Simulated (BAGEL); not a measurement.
# CH5B (BH2Me) at FCI/STO-3G (density fitting with cc-pvqz-jkfit)

Aim: the vertical ionisation energy of CH5B (BH2Me) at FCI/STO-3G (density fitting with cc-pvqz-jkfit), from 2 runs. 

Program for the calculation: BAGEL 1.2.2.

1 further run of the same task is left out (set aside as unsound or not needed).

## 1. Starting point

The species is CH5B (7 atoms), meant as a singlet with charge 0. As SMILES, `[H]B([H])C`. Geometry: relaxed at GFN2-xTB.

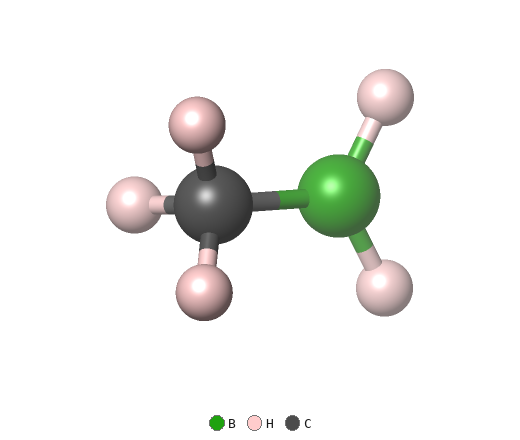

The structure, seen from a chosen angle (boron green, hydrogen pink, carbon dark grey).

## 2. A single-point energy at FCI/STO-3G (density fitting with cc-pvqz-jkfit)

input.json

```json
{ "bagel": [

{
  "title": "molecule",
  "basis": "sto-3g",
  "df_basis": "cc-pvqz-jkfit",
  "angstrom": true,
  "geometry": [
    { "atom": "B", "xyz": [       0.444840,       0.781100,       0.006260 ] },
    { "atom": "H", "xyz": [       1.614940,       0.782320,       0.008990 ] },
    { "atom": "H", "xyz": [      -0.129680,       1.798100,      -0.061390 ] },
    { "atom": "C", "xyz": [      -0.337160,      -0.573970,       0.039720 ] },
    { "atom": "H", "xyz": [      -0.405600,      -0.929380,      -0.991140 ] },
    { "atom": "H", "xyz": [      -1.358290,      -0.496260,       0.405500 ] },
    { "atom": "H", "xyz": [       0.170950,      -1.361910,       0.592050 ] }
  ]
},

{
  "title": "hf"
},

{
  "title": "fci",
  "nstate": 1,
  "ncore": 2
}

]}
```

Started as:

```console
$ BAGEL_NUM_THREADS=1 BAGEL input.json > input.out
```

The log of the run:

```text
* using 1 threads per process

  ===============================================================
  ===============================================================

  *** Geometry ***

  { "atom" : "B", "xyz" : [      0.840626,      1.476065,      0.011830 ] },
  { "atom" : "H", "xyz" : [      3.051794,      1.478371,      0.016989 ] },
  { "atom" : "H", "xyz" : [     -0.245060,      3.397917,     -0.116010 ] },
  { "atom" : "C", "xyz" : [     -0.637140,     -1.084646,      0.075060 ] },
  { "atom" : "H", "xyz" : [     -0.766473,     -1.756274,     -1.872983 ] },
  { "atom" : "H", "xyz" : [     -2.566796,     -0.937795,      0.766284 ] },
  { "atom" : "H", "xyz" : [      0.323049,     -2.573637,      1.118812 ] },

  Number of auxiliary basis functions:      467

  Since a DF basis is specified, we compute 2- and 3-index integrals:
    o Being stored without compression. Storage requirement is 0.001 GB

  Number of basis functions:       15
  Number of electrons      :       16

    * METHOD: MOLECULE                             0.14

  *** RHF ***

  === Nuclear Repulsion ===
    31.9310125944

      * DIIS with orbital gradients will be used.

  === RHF iteration (sto-3g) ===
      0        -64.64418039          0.01421766           0.00
      1        -64.66605151          0.00344083           0.00
      2        -64.66743905          0.00028223           0.00
      3        -64.66744744          0.00004536           0.00
      4        -64.66744763          0.00000943           0.00
      5        -64.66744764          0.00000233           0.00
      6        -64.66744764          0.00000080           0.00
      7        -64.66744764          0.00000022           0.00
      8        -64.66744764          0.00000001           0.00
      9        -64.66744764          0.00000000           0.00
    * SCF iteration converged.

    * Permanent dipole moment:
           (    0.054598,     0.111480,     0.031326) a.u.

    * METHOD: HF                                   0.05

  ---------------------------
        FCI calculation
  ---------------------------

  Performs exactly the same way as Knowles & Handy 1984 CPL

  o alpha-beta strings
      length:          3432
  o size of the space
      determinant space:  2944656
      spin-adapted space: 736164

  o single displacement lists (alpha)
      length:         82368
  o single displacement lists (beta)
      length:         82368

     guess   0:   closed 111111.......        open .............

  === FCI iteration ===

      0  0       -64.66744764     2.73e-04      6.54
      1  0       -64.77495396     9.65e-05      6.52
      2  0       -64.78400372     3.13e-05      6.55
      3  0       -64.78478538     1.08e-05      6.69
      4  0       -64.78487599     3.55e-06      6.67
      5  0       -64.78488539     1.23e-06      6.61
      6  0       -64.78488645     4.74e-07      6.65
      7  0       -64.78488660     1.88e-07      6.89
      8  0       -64.78488662     7.15e-08      6.86
      9  0       -64.78488663     2.81e-08      6.72
     10  0       -64.78488663     1.08e-08      6.83
     11  0       -64.78488663     3.99e-09      6.82
     12  0       -64.78488663     1.51e-09      6.98
     13  0       -64.78488663     6.35e-10      6.85
     14  0       -64.78488663     2.71e-10      7.06
     15  0       -64.78488663     1.16e-10      7.47
     16  0 *     -64.78488663     5.00e-11      6.33

     * ci vector, state   0, <S^2> = 0.0000
       222222.......    -0.9672013772

    * METHOD: FCI                                117.45

  ===============================================================
```

Wall time 2 min (1 thread of Intel Xeon Platinum 8488C (Sapphire Rapids), shared host); peak memory 4.9 GiB.

## 3. The doublet cation, same level

job.json

```json
{ "bagel" : [

{
  "title" : "molecule",
  "basis" : "sto-3g",
  "df_basis" : "cc-pvqz-jkfit",
  "angstrom" : true,
  "geometry" : [
    { "atom" : "B", "xyz" : [       0.444840,       0.781100,       0.006260 ] },
    { "atom" : "H", "xyz" : [       1.614940,       0.782320,       0.008990 ] },
    { "atom" : "H", "xyz" : [      -0.129680,       1.798100,      -0.061390 ] },
    { "atom" : "C", "xyz" : [      -0.337160,      -0.573970,       0.039720 ] },
    { "atom" : "H", "xyz" : [      -0.405600,      -0.929380,      -0.991140 ] },
    { "atom" : "H", "xyz" : [      -1.358290,      -0.496260,       0.405500 ] },
    { "atom" : "H", "xyz" : [       0.170950,      -1.361910,       0.592050 ] }
  ]
},

{
  "title" : "hf",
  "charge" : 2
},

{
  "title" : "fci",
  "nstate" : 1,
  "charge" : 1,
  "ncore" : 2,
  "nspin" : 1
}

]}
```

Started as:

```console
$ BAGEL_NUM_THREADS=1 BAGEL job.json > job.out
```

The log of the run:

```text
* using 1 threads per process

  ===============================================================
  ===============================================================

  *** Geometry ***

  { "atom" : "B", "xyz" : [      0.840626,      1.476065,      0.011830 ] },
  { "atom" : "H", "xyz" : [      3.051794,      1.478371,      0.016989 ] },
  { "atom" : "H", "xyz" : [     -0.245060,      3.397917,     -0.116010 ] },
  { "atom" : "C", "xyz" : [     -0.637140,     -1.084646,      0.075060 ] },
  { "atom" : "H", "xyz" : [     -0.766473,     -1.756274,     -1.872983 ] },
  { "atom" : "H", "xyz" : [     -2.566796,     -0.937795,      0.766284 ] },
  { "atom" : "H", "xyz" : [      0.323049,     -2.573637,      1.118812 ] },

  Number of auxiliary basis functions:      467

  Since a DF basis is specified, we compute 2- and 3-index integrals:
    o Being stored without compression. Storage requirement is 0.001 GB

  Number of basis functions:       15
  Number of electrons      :       16

    * METHOD: MOLECULE                             0.23

  *** RHF ***

  === Nuclear Repulsion ===
    31.9310125944

      * DIIS with orbital gradients will be used.

  === RHF iteration (sto-3g) ===
      0        -63.30238669          0.05233473           0.00
      1        -63.45219368          0.01760969           0.00
      2        -63.46386277          0.00287485           0.00
      3        -63.46441601          0.00091932           0.00
      4        -63.46447770          0.00018957           0.00
      5        -63.46448269          0.00011075           0.00
[... 14 lines of this table left out ...]
     20        -63.46449392          0.00000001           0.00
     21        -63.46449392          0.00000001           0.00
    * SCF iteration converged.

    * Permanent dipole moment:
           (   -0.179916,    -0.339974,     0.119835) a.u.

    * METHOD: HF                                   0.08

  ---------------------------
        FCI calculation
  ---------------------------

  Performs exactly the same way as Knowles & Handy 1984 CPL

  o alpha-beta strings
      length:          3003
  o size of the space
      determinant space:  2208492
      spin-adapted space: 981552

  o single displacement lists (alpha)
      length:         82368
  o single displacement lists (beta)
      length:         57915

     guess   0:   closed 11111........        open .....1.......

  === FCI iteration ===

      0  0       -64.23105581     3.34e-04      4.86
      1  0       -64.35734677     1.53e-04      4.74
      2  0       -64.37786033     6.03e-05      4.77
      3  0       -64.38049020     2.18e-05      4.76
      4  0       -64.38084930     8.54e-06      4.73
      5  0       -64.38091009     4.00e-06      4.87
[... 12 lines of this table left out ...]
     18  0       -64.38093273     8.58e-08      4.89
     19  0       -64.38093273     4.04e-08      4.98
    ** throwing out 1 trial vectors **
     20  0       -64.38093273     2.08e-08      4.98
    ** throwing out 1 trial vectors **
     21  0       -64.38093273     1.23e-08      4.98
    ** throwing out 1 trial vectors **
     22  0       -64.38093273     8.14e-09      4.87
    ** throwing out 1 trial vectors **
     23  0       -64.38093273     5.02e-09      4.85
    ** throwing out 1 trial vectors **
     24  0       -64.38093273     2.42e-09      4.84
    ** throwing out 1 trial vectors **
     25  0       -64.38093273     1.14e-09      4.89
    ** throwing out 1 trial vectors **
     26  0       -64.38093274     5.00e-10      4.85
    ** throwing out 1 trial vectors **
     27  0       -64.38093274     2.13e-10      5.01
    ** throwing out 1 trial vectors **
     28  0 *     -64.38093274     8.92e-11      4.46

     * ci vector, state   0, <S^2> = 0.7500
       22222a.......     0.9488379425
       a22222.......    -0.0715311264
       222a2a...b...    -0.0596735960
       22a22a.b.....     0.0595690622
       2222ba......a     0.0590949102
       222.2a...2...     0.0582655025
       2b222a..a....     0.0564874066
       22b22a.a.....    -0.0542427715
       222b2a...a...     0.0539760160
       2a2222.......     0.0539347056
       2222aa......b    -0.0503142907
       2.222a2......     0.0501779360

    * METHOD: FCI                                143.23

  ===============================================================
```

Run time: 2.4 min. Hardware: 1 thread of Intel Xeon Platinum 8488C (Sapphire Rapids), shared host; peak memory 3.8 GiB.

## 4. What came out

At FCI/STO-3G (density fitting with cc-pvqz-jkfit), 2 core orbitals frozen:

| quantity | value |
| --- | --- |
| singlet CH5B: total energy | -64.78489 Eh |
| doublet cation: total energy | -64.38093 Eh |
| vertical ionisation energy (to the doublet cation) | 10.992 eV |

What this shows: The vertical ionisation energy comes to 10.99 eV (253 kcal/mol). In a minimal basis such a difference can be off by several eV, whatever the method.
